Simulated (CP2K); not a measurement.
**SiHSClF2 (SMILES F[Si](F)(S)Cl): GFN2-xTB**

What is the vertical ionisation energy of SiHSClF2 at GFN2-xTB? 

The calculation is run with CP2K 2026.2.

1 further run of the same task is left out (set aside as unsound or not needed).

## Step 1: Starting point

The species is SiHSClF2 (6 atoms), meant as a singlet with charge 0. As SMILES, `F[Si](F)(S)Cl`. The shape is that of a PBE0-D4/def2-TZVP optimisation. This is one conformer, not always the lowest.

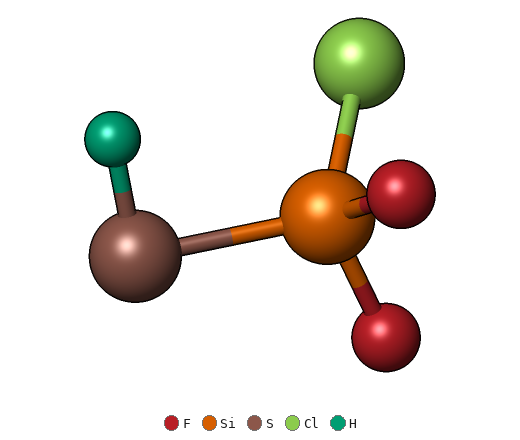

Viewed from a chosen angle; fluorine red, silicon orange, sulfur brown, chlorine green, hydrogen teal.

## Step 2: Energy and gradient at GFN2-xTB

qs.inp

```
&GLOBAL
  PROJECT_NAME qs
  RUN_TYPE ENERGY_FORCE
  PRINT_LEVEL MEDIUM
&END
&FORCE_EVAL
  METHOD QUICKSTEP
  &DFT
    &QS
      METHOD XTB
      EPS_DEFAULT 1.0E-10
      &XTB
        GFN_TYPE TBLITE
        &TBLITE
          METHOD GFN2
        &END
        CHECK_ATOMIC_CHARGES F
      &END
    &END
    &POISSON
      PERIODIC NONE
      POISSON_SOLVER ANALYTIC
    &END
    &SCF
      SCF_GUESS ATOMIC
      EPS_SCF 1.0E-07
      MAX_SCF 150
      ADDED_MOS 8
      &DIAGONALIZATION
        ALGORITHM STANDARD
      &END
      &MIXING
        METHOD DIRECT_P_MIXING
        ALPHA 0.4
      &END
    &END
    &PRINT
      &MOMENTS
        PERIODIC F
        REFERENCE COM
        MAX_MOMENT 1
      &END
      &MO ON
        ENERGIES T
        OCCUPATION_NUMBERS T
        NDIGITS 6
        &EACH
          QS_SCF 0
        &END
        ADD_LAST NUMERIC
      &END
      &HIRSHFELD OFF
      &END
    &END
  &END
  &SUBSYS
    &CELL
      ABC 13.2 13.3 12.8
      PERIODIC NONE
    &END
    &COORD
      F      0.963400    -0.052900     1.442800
      Si     0.337800    -0.341700     0.024100
      F      0.460600    -1.889100    -0.244500
      S     -1.704700     0.119100    -0.051300
      Cl     1.458000     0.665600    -1.322100
      H     -1.473100     1.435000     0.104800
    &END
    &TOPOLOGY
      &CENTER_COORDINATES
      &END
    &END
  &END
  &PRINT
    &FORCES ON
    &END
  &END
&END
```

Run with:

```console
$ OMP_NUM_THREADS=1 cp2k.psmp qs.inp > qs.out
```

Output:

```text
CP2K| version string:                                       CP2K version 2026.2
[...]
 GLOBAL| Method name                                                        CP2K
[...]
 GLOBAL| Run type                                                   ENERGY_FORCE
[...]
                             - Atoms:                                          6
[...]
                             - Spherical basis functions:                     36
[...]
 Number of electrons:                                                         32
[...]
  *** SCF run converged in    24 steps ***
[...]
  Fermi energy:                                                -0.25706236269360
[...]
 TB_DIPOLE| Moment [Debye]         -0.91165991       1.40322935       0.11746066
 TB_DIPOLE| Derivative [a.u.]       0.00000000       0.00000000       0.00000000
[...]
 ENERGY| Total FORCE_EVAL ( QS ) energy [hartree]            -19.672338693144386
 FORCES| Atomic forces [hartree/bohr]
 FORCES|   Atom     x               y               z               |f|
 FORCES|      1  3.88163907E-03 -1.83341992E-03  1.06295348E-02   1.14636626E-02
 FORCES|      2  7.10335689E-03  1.12940239E-02 -2.14503320E-02   2.52612232E-02
 FORCES|      3  2.31530296E-03 -8.35951863E-03  2.68886510E-03   9.08141922E-03
 FORCES|      4 -4.45714323E-03  9.40319670E-03  2.43606042E-03   1.06874049E-02
 FORCES|      5 -4.30400561E-03 -4.96684070E-03  6.46824757E-03   9.22129044E-03
 FORCES|      6 -4.53915009E-03 -5.53744135E-03 -7.72375816E-04   7.20164597E-03
 FORCES| Sum    -2.94902991E-17 -5.03069808E-17 -4.66206934E-18
 FORCES| Total atomic force                                       5.84996149E-17
[...]
```

Run time: 0.32 s. Hardware: 1 thread of Arm Neoverse V2, shared host.

## Step 3: The doublet cation, same level

molecule.inp

```
&FORCE_EVAL
   METHOD QS
   &DFT
      CHARGE 1
      MULTIPLICITY 2
      UNRESTRICTED_KOHN_SHAM T
      ! Quickstep
      &QS
         METHOD XTB
         EPS_DEFAULT 1.0E-10
         &XTB
            GFN_TYPE TBLITE
            &TBLITE
               METHOD GFN2
            &END TBLITE
            CHECK_ATOMIC_CHARGES F
         &END XTB
      &END QS
      &POISSON
         PERIODIC NONE
         POISSON_SOLVER ANALYTIC
      &END POISSON
      &SCF
         SCF_GUESS ATOMIC
         EPS_SCF 1.0E-07
         MAX_SCF 150
         ADDED_MOS 4
         &DIAGONALIZATION
            ALGORITHM STANDARD
         &END DIAGONALIZATION
         &MIXING
            METHOD DIRECT_P_MIXING
            ALPHA 0.4
         &END MIXING
      &END SCF
      &PRINT
         &MOMENTS
            PERIODIC F
            REFERENCE COM
            MAX_MOMENT 1
         &END MOMENTS
         &MO ON
            ENERGIES T
            OCCUPATION_NUMBERS T
            NDIGITS 6
            &EACH
               QS_SCF 0
            &END EACH
            ADD_LAST NUMERIC
         &END MO
         &HIRSHFELD OFF
         &END HIRSHFELD
      &END PRINT
   &END DFT
   ! atoms, cell and kinds
   &SUBSYS
      ! box in angstrom
      &CELL
         ABC [angstrom] 13.2 13.3 12.8
         PERIODIC NONE
      &END CELL
      &COORD
         F      0.963400    -0.052900     1.442800
         Si     0.337800    -0.341700     0.024100
         F      0.460600    -1.889100    -0.244500
         S     -1.704700     0.119100    -0.051300
         Cl     1.458000     0.665600    -1.322100
         H     -1.473100     1.435000     0.104800
      &END COORD
      &TOPOLOGY
         &CENTER_COORDINATES
         &END CENTER_COORDINATES
      &END TOPOLOGY
   &END SUBSYS
   ! extra output
   &PRINT
      &FORCES ON
      &END FORCES
   &END PRINT
&END FORCE_EVAL

&GLOBAL
   PROJECT_NAME molecule
   RUN_TYPE ENERGY_FORCE
   PRINT_LEVEL MEDIUM
&END GLOBAL
```

Run with:

```console
$ OMP_NUM_THREADS=1 cp2k.psmp molecule.inp > molecule.out
```

Output:

```text
CP2K| version string:                                       CP2K version 2026.2
[...]
 GLOBAL| Method name                                                        CP2K
[...]
 GLOBAL| Run type                                                   ENERGY_FORCE
[...]
                             - Atoms:                                          6
[...]
                             - Spherical basis functions:                     36
[...]
 Number of electrons:                                                         16
[...]
  *** SCF run converged in    39 steps ***
[...]
  Fermi energy:                                                -0.65660323326466
[...]
 TB_DIPOLE| Moment [Debye]         -4.53853080       2.87491690      -0.45794021
 TB_DIPOLE| Derivative [a.u.]       0.00000000       0.00000000       0.00000000
[...]
 ENERGY| Total FORCE_EVAL ( QS ) energy [hartree]            -19.133577999873619
 FORCES| Atomic forces [hartree/bohr]
 FORCES|   Atom     x               y               z               |f|
 FORCES|      1 -6.28749645E-03 -1.83562538E-03  1.35877338E-03   6.68942428E-03
 FORCES|      2  5.06747882E-02 -7.53437308E-03 -9.56283767E-03   5.21166844E-02
 FORCES|      3 -3.85359587E-03  2.23846683E-03  3.85751661E-03   5.89418097E-03
 FORCES|      4 -2.70663559E-02  6.89719472E-03 -1.64016606E-03   2.79794400E-02
 FORCES|      5 -9.27016551E-03 -3.32112338E-03  4.25237687E-03   1.07260682E-02
 FORCES|      6 -4.19717439E-03  3.55546029E-03  1.73433686E-03   5.76762473E-03
 FORCES| Sum    -1.26634814E-16 -1.30104261E-18  2.68882139E-17
 FORCES| Total atomic force                                       1.29464454E-16
[...]
```

Run time: 0.34 s. Hardware: 1 thread of Arm Neoverse V2, shared host.

## Step 4: Summary of results

Level: GFN2-xTB.

```
                                                   quantity         value
                             singlet SiHSClF2: total energy  -19.67234 Eh
singlet SiHSClF2: dipole moment (from atomic charges alone)        1.68 D
                              singlet SiHSClF2: HOMO energy     -11.40 eV
                              singlet SiHSClF2: LUMO energy      -6.12 eV
                            singlet SiHSClF2: HOMO–LUMO gap       5.28 eV
                 singlet SiHSClF2: largest force on an atom    1.299 eV/Å
                               doublet cation: total energy  -19.13358 Eh
         doublet cation: HOMO energy (highest over α and β)     -18.00 eV
          doublet cation: LUMO energy (lowest over α and β)     -17.73 eV
                   doublet cation: largest force on an atom    2.680 eV/Å
         vertical ionisation energy (to the doublet cation)     14.660 eV
```

In words: Removing an electron at fixed nuclei costs 14.66 eV (338 kcal/mol). The largest force (singlet SiHSClF2) is 1.30 eV/Å: the shape isn't a stationary point for this species at this level. No empirical shift is applied, and without it xTB methods put this difference several eV too high. The dipole (singlet SiHSClF2) comes from point charges on the atoms alone, without atomic dipoles, so it is partial.
